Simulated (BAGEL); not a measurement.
# A workflow on singlet [COF2]2+

We compute the energy (singlet [COF2]2+, HF/def2-SV(P)), then the energy (doublet [COF2]+, CASSCF(3,3)/def2-SV(P)) of CF2O. 

The results are computed with BAGEL 1.2.2.

4 further runs of the same task are left out: 2 that didn't finish, 2 set aside as unsound or not needed.

### Step 1. The system as given

[COF2]2+ has 4 atoms, charge +2, and is taken as a singlet. SMILES of the parent species: `O=C(F)F`. The coordinates come from a PBE0-D4/def2-TZVP relaxation. That shape belongs to the parent species and isn't relaxed for this state.

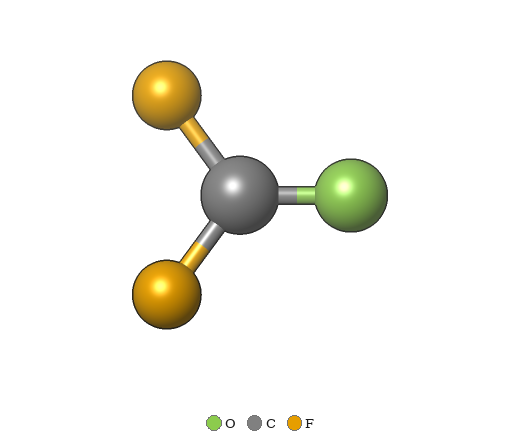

The structure, seen from a chosen angle (oxygen green, carbon grey, fluorine amber).

### Step 2. The energy at HF/def2-SV(P) (density fitting with svp-jkfit) (run 1)

input.json reads:

```json
{ "bagel": [

{
  "title": "molecule",
  "basis": "def2-sv_p_.json",
  "df_basis": "svp-jkfit",
  "angstrom": true,
  "geometry": [
    { "atom": "O", "xyz": [   -1.242660,   -0.157400,    0.153910 ] },
    { "atom": "C", "xyz": [   -0.091830,   -0.011630,    0.011370 ] },
    { "atom": "F", "xyz": [    0.845490,   -0.826670,    0.424670 ] },
    { "atom": "F", "xyz": [    0.488990,    0.995700,   -0.589960 ] }
  ]
},
{
  "title": "hf",
  "charge": 2
},
{
  "title": "print",
  "file": "orbitals.molden",
  "orbitals": true
}

]}
```

The basis set def2-SV(P) is read from a file made from the Basis Set Exchange's data (not shown).

On the command line:

```bash
$ BAGEL_NUM_THREADS=1 BAGEL input.json > input.out
```

Output:

```text
* using 1 threads per process

  ===============================================================
  ===============================================================

  *** Geometry ***

  { "atom" : "O", "xyz" : [     -2.348287,     -0.297443,      0.290848 ] },
  { "atom" : "C", "xyz" : [     -0.173534,     -0.021978,      0.021486 ] },
  { "atom" : "F", "xyz" : [      1.597745,     -1.562180,      0.802510 ] },
  { "atom" : "F", "xyz" : [      0.924057,      1.881600,     -1.114863 ] },

  Number of auxiliary basis functions:      306

  Since a DF basis is specified, we compute 2- and 3-index integrals:
    o Being stored without compression. Storage requirement is 0.008 GB

  Number of basis functions:       56
  Number of electrons      :       32

    * METHOD: MOLECULE                             0.06

  *** RHF ***

  === Nuclear Repulsion ===
   120.1364229408

      * DIIS with orbital gradients will be used.

  === RHF iteration (def2-sv_p_.json) ===
      0       -309.61003346          0.03844381           0.01
      1       -309.62468709          0.03835291           0.01
      2       -309.90133426          0.00704114           0.01
      3       -309.91346080          0.00206724           0.01
      4       -309.91697785          0.00117006           0.01
      5       -309.91861620          0.00059031           0.01
      6       -309.91918174          0.00029929           0.01
      7       -309.91932189          0.00009761           0.01
      8       -309.91933440          0.00002226           0.01
      9       -309.91933485          0.00000459           0.01
     10       -309.91933485          0.00000239           0.01
     11       -309.91933485          0.00000094           0.01
     12       -309.91933486          0.00000029           0.01
     13       -309.91933486          0.00000013           0.01
     14       -309.91933486          0.00000007           0.01
     15       -309.91933486          0.00000003           0.01
     16       -309.91933486          0.00000001           0.01
     17       -309.91933486          0.00000001           0.01
    * SCF iteration converged.

    * Permanent dipole moment:
           (    1.672610,     0.211857,    -0.207163) a.u.

    * METHOD: HF                                   0.28

    * METHOD: PRINT                                0.01

  ===============================================================
```

Run time: 0.54 s. Hardware: 1 thread of Intel Xeon Platinum 8488C (Sapphire Rapids), shared host.

### Step 3. Doublet [COF2]+: a single-point energy at CASSCF(3,3)/def2-SV(P) (density fitting with svp-jkfit, 2 states averaged) (run 2)

job.json reads:

```json
{ "bagel": [

{
  "title": "molecule",
  "basis": "def2-sv_p_.json",
  "df_basis": "svp-jkfit",
  "angstrom": true,
  "geometry": [
    { "atom": "O", "xyz": [   -1.242660,   -0.157400,    0.153910 ] },
    { "atom": "C", "xyz": [   -0.091830,   -0.011630,    0.011370 ] },
    { "atom": "F", "xyz": [    0.845490,   -0.826670,    0.424670 ] },
    { "atom": "F", "xyz": [    0.488990,    0.995700,   -0.589960 ] }
  ]
},
{
  "title": "hf",
  "charge": 2
},
{
  "title": "casscf",
  "nstate": 2,
  "nact": 3,
  "nclosed": 14,
  "charge": 1,
  "nspin": 1,
  "active": [7, 16, 19],
  "maxiter": 200,
  "natocc": true
},
{
  "title": "print",
  "file": "orbitals.molden",
  "orbitals": true
}

]}
```

The basis set def2-SV(P) is read from a file made from the Basis Set Exchange's data (not shown).

On the command line:

```bash
$ BAGEL_NUM_THREADS=1 BAGEL job.json > job.out
```

Output:

```text
* using 1 threads per process

  ===============================================================
  ===============================================================

  *** Geometry ***

  { "atom" : "O", "xyz" : [     -2.348287,     -0.297443,      0.290848 ] },
  { "atom" : "C", "xyz" : [     -0.173534,     -0.021978,      0.021486 ] },
  { "atom" : "F", "xyz" : [      1.597745,     -1.562180,      0.802510 ] },
  { "atom" : "F", "xyz" : [      0.924057,      1.881600,     -1.114863 ] },

  Number of auxiliary basis functions:      306

  Since a DF basis is specified, we compute 2- and 3-index integrals:
    o Being stored without compression. Storage requirement is 0.008 GB

  Number of basis functions:       56
  Number of electrons      :       32

    * METHOD: MOLECULE                             0.06

  *** RHF ***

  === Nuclear Repulsion ===
   120.1364229408

      * DIIS with orbital gradients will be used.

  === RHF iteration (def2-sv_p_.json) ===
      0       -309.61003346          0.03844381           0.01
      1       -309.62468709          0.03835291           0.01
      2       -309.90133426          0.00704114           0.01
      3       -309.91346080          0.00206724           0.01
      4       -309.91697785          0.00117006           0.01
      5       -309.91861620          0.00059031           0.01
      6       -309.91918174          0.00029929           0.01
      7       -309.91932189          0.00009761           0.01
      8       -309.91933440          0.00002226           0.01
      9       -309.91933485          0.00000459           0.01
     10       -309.91933485          0.00000239           0.01
     11       -309.91933485          0.00000094           0.01
     12       -309.91933486          0.00000029           0.01
     13       -309.91933486          0.00000013           0.01
     14       -309.91933486          0.00000007           0.01
     15       -309.91933486          0.00000003           0.01
     16       -309.91933486          0.00000001           0.01
     17       -309.91933486          0.00000001           0.01
    * SCF iteration converged.

    * Permanent dipole moment:
           (    1.672610,     0.211857,    -0.207163) a.u.

    * METHOD: HF                                   0.28

  ---------------------------
      CASSCF calculation
  ---------------------------

    ==== Active orbitals : =====
         Orbital 7
         Orbital 16
         Orbital 19
    ============================

    * nstate   :      2
    * nclosed  :     14
    * nact     :      3
    * nvirt    :     39
  === CASSCF iteration (def2-sv_p_.json) ===

    * Using the second-order algorithm

      0  0      -310.81443866     3.09e-02      0.01
      0  1      -310.11822850     0.00e+00      0.01

      1  0      -310.88032317     9.21e-04      0.10
      1  1      -310.13968208     0.00e+00      0.10

      2  0      -310.89198738     3.11e-02      0.08
      2  1      -310.26924868     0.00e+00      0.08

      3  0      -310.90670370     1.21e-02      0.10
      3  1      -310.47206547     0.00e+00      0.10

      4  0      -310.89766812     4.15e-03      0.09
      4  1      -310.53014764     0.00e+00      0.09

      5  0      -310.88923370     3.31e-03      0.09
      5  1      -310.59729084     0.00e+00      0.09

      6  0      -310.87039156     7.23e-03      0.10
      6  1      -310.70384234     0.00e+00      0.10

      7  0      -310.87643216     3.78e-04      0.10
      7  1      -310.70708623     0.00e+00      0.10

      8  0      -310.87609652     1.51e-04      0.10
      8  1      -310.70752002     0.00e+00      0.10

      9  0      -310.87589590     4.97e-05      0.11
      9  1      -310.70772536     0.00e+00      0.11

     10  0      -310.87582832     1.55e-05      0.10
     10  1      -310.70779336     0.00e+00      0.10

     11  0      -310.87580715     4.80e-06      0.11
     11  1      -310.70781458     0.00e+00      0.11

     12  0      -310.87580060     1.48e-06      0.10
     12  1      -310.70782113     0.00e+00      0.10

     13  0      -310.87579858     4.55e-07      0.09
     13  1      -310.70782315     0.00e+00      0.09

     14  0      -310.87579796     1.40e-07      0.08
     14  1      -310.70782377     0.00e+00      0.08

     15  0      -310.87579777     4.31e-08      0.09
     15  1      -310.70782396     0.00e+00      0.09

     16  0      -310.87579771     1.33e-08      0.06
     16  1      -310.70782402     0.00e+00      0.06

     17  0      -310.87579769     4.08e-09      0.08
     17  1      -310.70782404     0.00e+00      0.08

    * Second-order optimization converged. *

     guess   0:   closed 1..                  open .1.
     guess   1:   closed .1.                  open 1..

  === FCI iteration ===

      0  0      -310.84899158     5.32e-02      0.00
      0  1      -310.68158889     5.79e-02      0.00

      1  0      -310.87577116     1.91e-03      0.00
      1  1      -310.70741683     7.88e-03      0.00

      2  0      -310.87579767     5.47e-05      0.00
      2  1      -310.70782398     8.71e-05      0.00

      3  0 *    -310.87579769     1.62e-15      0.00
      3  1 *    -310.70782404     2.22e-15      0.00

     * ci vector, state   0, <S^2> = 0.7500
       2a.    -0.9861215294
       2.a    -0.1647289080

     * ci vector, state   1, <S^2> = 0.7500
       a2.     0.9877602349
       aba    -0.0941679616
       a.2    -0.0862050261
       aab    -0.0860640805

    * METHOD: CASSCF                               1.65

    * METHOD: PRINT                                0.01

  ===============================================================
```

It took 2.2 s on 1 thread of Intel Xeon Platinum 8488C (Sapphire Rapids), shared host.

### Step 4. Summary of results

| quantity | value |
| --- | --- |
| run 1, HF/def2-SV(P): total energy | -309.91933 Eh |
| run 1, HF/def2-SV(P): HOMO energy | -36.10 eV |
| run 1, HF/def2-SV(P): LUMO energy | -24.34 eV |
| run 1, HF/def2-SV(P): HOMO–LUMO gap | 11.76 eV |
| doublet [COF2]+: energy of the lowest of 2 roots | -310.87580 Eh |
| doublet [COF2]+: lowest excitation energy within this active space | 4.57 eV |

In words: The orbitals (doublet [COF2]+) are averaged over several states, so each root lies above its own optimum (it can stand above Hartree-Fock), and forces and dipoles share that bias.
